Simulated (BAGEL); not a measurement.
# C4H11P (tert-butylphosphine): PBE0/6-31G(d) (density fitting with cc-pvqz-jkfit, spherical functions)

What is the energy change on altering one bond length of C4H11P (tert-butylphosphine) at PBE0/6-31G* (density fitting with cc-pvqz-jkfit, spherical functions)? 

The calculation is run with BAGEL 1.2.2.

## Step 1: The molecule

C4H11P has 16 atoms, charge 0, and is taken as a singlet. As SMILES, `CC(C)(C)P`. The coordinates come from a PBE0-D4/def2-TZVP relaxation. This is one conformer, not always the lowest.

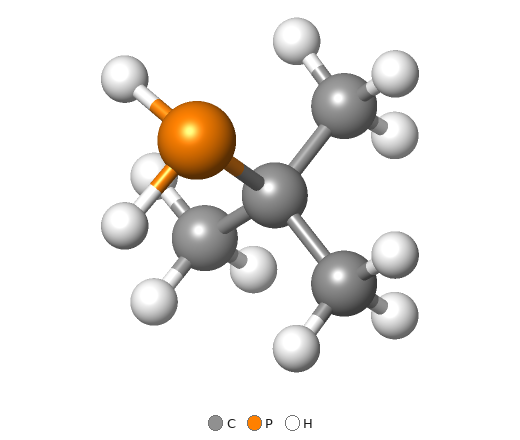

The structure, seen from a chosen angle (carbon grey, phosphorus orange, hydrogen white).

## Step 2: The energy at PBE0/6-31G(d) (density fitting with cc-pvqz-jkfit, spherical functions)

input.json reads:

```json
{ "bagel": [

{
  "title": "molecule",
  "basis": "6-31gs.json",
  "df_basis": "cc-pvqz-jkfit",
  "angstrom": "true",
  "geometry": [
    { "atom": "C", "xyz": [      -0.741780,       0.582300,      -1.051100 ] },
    { "atom": "C", "xyz": [       0.035910,      -0.030370,       0.105610 ] },
    { "atom": "C", "xyz": [       1.479480,       0.466250,       0.087120 ] },
    { "atom": "C", "xyz": [       0.012170,      -1.553500,       0.003740 ] },
    { "atom": "P", "xyz": [      -0.680560,       0.421300,       1.774860 ] },
    { "atom": "H", "xyz": [      -0.742250,       1.673450,      -0.997130 ] },
    { "atom": "H", "xyz": [      -0.290390,       0.293200,      -2.007510 ] },
    { "atom": "H", "xyz": [      -1.780850,       0.244920,      -1.055490 ] },
    { "atom": "H", "xyz": [       2.060940,       0.041070,       0.909040 ] },
    { "atom": "H", "xyz": [       1.529020,       1.555730,       0.165270 ] },
    { "atom": "H", "xyz": [       1.962690,       0.177600,      -0.852030 ] },
    { "atom": "H", "xyz": [      -1.010560,      -1.939840,       0.019660 ] },
    { "atom": "H", "xyz": [       0.562950,      -2.019500,       0.824670 ] },
    { "atom": "H", "xyz": [       0.474130,      -1.873090,      -0.936090 ] },
    { "atom": "H", "xyz": [      -0.829160,       1.815640,       1.538880 ] },
    { "atom": "H", "xyz": [      -2.041750,       0.144830,       1.470480 ] }
  ]
},

{
  "title": "ks",
  "xc_func": "pbe0"
},

{
  "title": "print",
  "file": "orbitals.molden",
  "orbitals": "true"
}

]}
```

The basis set 6-31G* is read from a file made from the Basis Set Exchange's data (not shown).

On the command line:

```
BAGEL_NUM_THREADS=1 BAGEL input.json > input.out
```

Output:

```text
* using 1 threads per process

  ===============================================================
  ===============================================================

  *** Geometry ***

  { "atom" : "C", "xyz" : [     -1.401761,      1.100388,     -1.986291 ] },
  { "atom" : "C", "xyz" : [      0.067860,     -0.057391,      0.199574 ] },
  { "atom" : "C", "xyz" : [      2.795812,      0.881085,      0.164633 ] },
  { "atom" : "C", "xyz" : [      0.022998,     -2.935690,      0.007068 ] },
  { "atom" : "P", "xyz" : [     -1.286072,      0.796142,      3.353999 ] },
  { "atom" : "H", "xyz" : [     -1.402649,      3.162362,     -1.884303 ] },
  { "atom" : "H", "xyz" : [     -0.548758,      0.554068,     -3.793644 ] },
  { "atom" : "H", "xyz" : [     -3.365319,      0.462832,     -1.994587 ] },
  { "atom" : "H", "xyz" : [      3.894612,      0.077611,      1.717837 ] },
  { "atom" : "H", "xyz" : [      2.889429,      2.939904,      0.312315 ] },
  { "atom" : "H", "xyz" : [      3.708947,      0.335615,     -1.610103 ] },
  { "atom" : "H", "xyz" : [     -1.909682,     -3.665766,      0.037152 ] },
  { "atom" : "H", "xyz" : [      1.063821,     -3.816302,      1.558400 ] },
  { "atom" : "H", "xyz" : [      0.895976,     -3.539627,     -1.768954 ] },
  { "atom" : "H", "xyz" : [     -1.566885,      3.431062,      2.908062 ] },
  { "atom" : "H", "xyz" : [     -3.858348,      0.273689,      2.778804 ] },

  Number of auxiliary basis functions:     1133

  Since a DF basis is specified, we compute 2- and 3-index integrals:
    o Being stored without compression. Storage requirement is 0.084 GB

  Number of basis functions:       96
  Number of electrons      :       50

    * METHOD: MOLECULE                             1.02

  *** Kohn-Sham DFT ***

    * Removing 34369 points whose weight is below 1.00e-10
    * Grid points: 204127

  === Nuclear Repulsion ===
   248.0795958961

       - DIIS with orbital gradients will be used.

  === KS iteration (pbe0 / 6-31gs.json) ===
      0       -437.18741373          0.21372713           0.63
      1       -467.21667788          0.11174816           0.62
      2       -432.17147124          0.15931699           0.63
      3       -483.00644120          0.14184489           0.62
      4       -490.11503229          0.09114985           0.62
      5       -499.44260104          0.02966805           0.64
      6       -499.69421254          0.02201663           0.64
      7       -500.03110980          0.00358235           0.64
      8       -500.03976726          0.00134076           0.64
      9       -500.04104795          0.00028119           0.63
     10       -500.04110385          0.00007479           0.64
     11       -500.04110753          0.00002002           0.64
     12       -500.04110775          0.00000746           0.64
     13       -500.04110779          0.00000198           0.64
     14       -500.04110779          0.00000027           0.64
     15       -500.04110779          0.00000006           0.64
     16       -500.04110779          0.00000003           0.63
     17       -500.04110779          0.00000001           0.62
     18       -500.04110779          0.00000000           0.63
    * SCF iteration converged.

    * Permanent dipole moment:
           (   -0.001582,    -0.022260,     0.572137) a.u.

    * METHOD: KS                                  13.15

    * METHOD: PRINT                                0.01

  ===============================================================
```

Wall time 14 s (1 thread of AMD EPYC 9R45 (Zen 5), shared host); peak memory 0.91 GiB.

## Step 3: The distorted shape

job.json reads:

```json
{ "bagel": [

{
  "title": "molecule",
  "basis": "6-31gs.json",
  "df_basis": "cc-pvqz-jkfit",
  "angstrom": true,
  "geometry": [
    { "atom": "C", "xyz": [       0.089511,       0.852216,      -1.047588 ] },
    { "atom": "C", "xyz": [       0.867201,       0.239546,       0.109122 ] },
    { "atom": "C", "xyz": [       2.310771,       0.736166,       0.090632 ] },
    { "atom": "C", "xyz": [       0.843461,      -1.283584,       0.007252 ] },
    { "atom": "P", "xyz": [       0.150731,       0.691216,       1.778372 ] },
    { "atom": "H", "xyz": [       0.089041,       1.943366,      -0.993618 ] },
    { "atom": "H", "xyz": [       0.540901,       0.563116,      -2.003998 ] },
    { "atom": "H", "xyz": [      -1.780850,       0.244920,      -1.055490 ] },
    { "atom": "H", "xyz": [       2.892231,       0.310986,       0.912552 ] },
    { "atom": "H", "xyz": [       2.360311,       1.825646,       0.168782 ] },
    { "atom": "H", "xyz": [       2.793981,       0.447516,      -0.848518 ] },
    { "atom": "H", "xyz": [      -0.179269,      -1.669924,       0.023172 ] },
    { "atom": "H", "xyz": [       1.394241,      -1.749584,       0.828182 ] },
    { "atom": "H", "xyz": [       1.305421,      -1.603174,      -0.932578 ] },
    { "atom": "H", "xyz": [       0.002131,       2.085556,       1.542392 ] },
    { "atom": "H", "xyz": [      -1.210459,       0.414746,       1.473992 ] }
  ]
},

{
  "title": "ks",
  "xc_func": "pbe0"
},

{
  "title": "print",
  "file": "orbitals.molden",
  "orbitals": true
}

]}
```

The basis set 6-31G* is read from a file made from the Basis Set Exchange's data (not shown).

On the command line:

```
BAGEL_NUM_THREADS=1 BAGEL job.json > job.out
```

Output:

```text
* using 1 threads per process

  ===============================================================
  ===============================================================

  *** Geometry ***

  { "atom" : "C", "xyz" : [      0.169151,      1.610455,     -1.979654 ] },
  { "atom" : "C", "xyz" : [      1.638772,      0.452676,      0.206211 ] },
  { "atom" : "C", "xyz" : [      4.366724,      1.391152,      0.171270 ] },
  { "atom" : "C", "xyz" : [      1.593910,     -2.425622,      0.013704 ] },
  { "atom" : "P", "xyz" : [      0.284840,      1.306209,      3.360636 ] },
  { "atom" : "H", "xyz" : [      0.168263,      3.672430,     -1.877666 ] },
  { "atom" : "H", "xyz" : [      1.022155,      1.064135,     -3.787007 ] },
  { "atom" : "H", "xyz" : [     -3.365319,      0.462832,     -1.994587 ] },
  { "atom" : "H", "xyz" : [      5.465524,      0.587678,      1.724473 ] },
  { "atom" : "H", "xyz" : [      4.460341,      3.449971,      0.318952 ] },
  { "atom" : "H", "xyz" : [      5.279859,      0.845683,     -1.603467 ] },
  { "atom" : "H", "xyz" : [     -0.338769,     -3.155699,      0.043789 ] },
  { "atom" : "H", "xyz" : [      2.634734,     -3.306235,      1.565037 ] },
  { "atom" : "H", "xyz" : [      2.466888,     -3.029560,     -1.762317 ] },
  { "atom" : "H", "xyz" : [      0.004027,      3.941130,      2.914698 ] },
  { "atom" : "H", "xyz" : [     -2.287436,      0.783756,      2.785441 ] },

  Number of auxiliary basis functions:     1133

  Since a DF basis is specified, we compute 2- and 3-index integrals:
    o Being stored without compression. Storage requirement is 0.084 GB

  Number of basis functions:       96
  Number of electrons      :       50

    * METHOD: MOLECULE                             1.04

  *** Kohn-Sham DFT ***

    * Removing 33400 points whose weight is below 1.00e-10
    * Grid points: 205096

  === Nuclear Repulsion ===
   245.4420523029

       - DIIS with orbital gradients will be used.

  === KS iteration (pbe0 / 6-31gs.json) ===
      0       -437.37941517          0.20341978           0.66
      1       -466.93647101          0.11419946           0.64
      2       -433.84765525          0.16861563           0.65
      3       -484.98336524          0.13221391           0.64
      4       -492.69401363          0.07463511           0.66
      5       -499.39744903          0.02872013           0.66
      6       -499.65579354          0.01892029           0.66
      7       -499.88230130          0.00624401           0.64
      8       -499.89960673          0.00424141           0.63
      9       -499.91382376          0.00057493           0.64
     10       -499.91405245          0.00007613           0.65
     11       -499.91405663          0.00001696           0.63
     12       -499.91405684          0.00000407           0.62
     13       -499.91405686          0.00000162           0.63
     14       -499.91405686          0.00000039           0.65
     15       -499.91405686          0.00000018           0.65
     16       -499.91405686          0.00000010           0.65
     17       -499.91405686          0.00000002           0.65
     18       -499.91405686          0.00000001           0.64
    * SCF iteration converged.

    * Permanent dipole moment:
           (   -0.440224,    -0.115727,     0.468738) a.u.

    * METHOD: KS                                  13.40

    * METHOD: PRINT                                0.01

  ===============================================================
```

Wall time 15 s (1 thread of AMD EPYC 9R45 (Zen 5), shared host); peak memory 0.92 GiB.

## Step 4: Summary of results

Level: PBE0/6-31G* (density fitting with cc-pvqz-jkfit, spherical functions).

| quantity | value |
| --- | --- |
| first shape: total energy | -500.04111 Eh |
| first shape: dipole moment | 1.46 D |
| first shape: HOMO energy | -6.89 eV |
| first shape: LUMO energy | 1.07 eV |
| first shape: HOMO–LUMO gap | 7.96 eV |
| distorted shape: total energy | -499.91406 Eh |
| distorted shape: dipole moment | 1.66 D |
| distorted shape: HOMO energy | -6.90 eV |
| distorted shape: LUMO energy | -1.33 eV |
| distorted shape: HOMO–LUMO gap | 5.57 eV |
| energy change with the C1–H8 bond stretched from 1.092 to 1.966 Å | 3.457 eV |

What this shows: With the C1–H8 bond stretched from 1.092 to 1.966 Å the energy rises by 3.46 eV (334 kJ/mol). The first shape isn't relaxed at this level, so the change isn't measured from a minimum. A restricted reference can't describe the breaking bond well at this length.
